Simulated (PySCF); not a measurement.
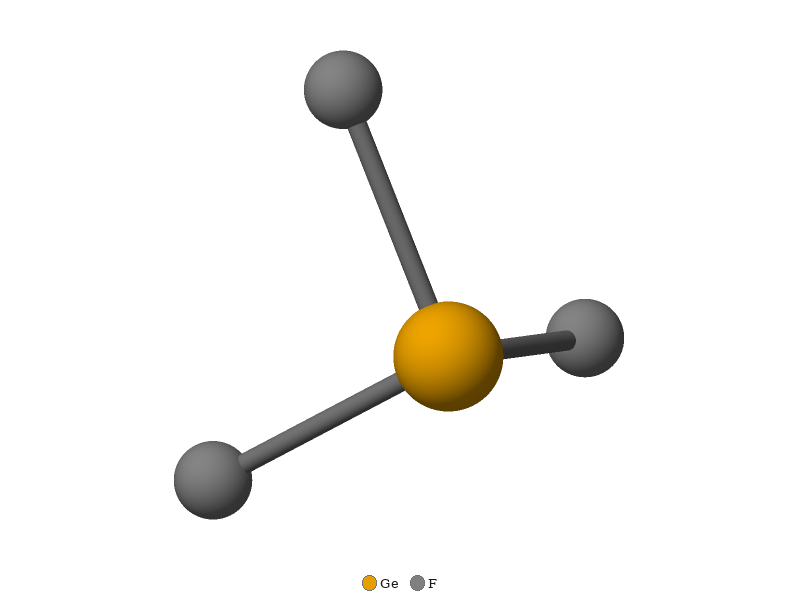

Charge −1, singlet. Sticks follow a distance rule. Harmonic vibrations computed with RKS-based PBE0, Ge def2-SVPD, F def2-SVPD; non-relativistic; density fitting (PySCF 2.14.0) at a stationary point of the same level.

Q: How many imaginary frequencies does it have?

A: A minimum: no imaginary frequency, and the lowest mode lies at 200 cm⁻¹.

Q: List the wavenumbers.

A: 6 modes: 200, 200, 264, 526, 526, 568 cm⁻¹.

The PySCF run behind this (4 atoms in its input) needed 1.9 min of wall time on 2 threads (processor not recorded).
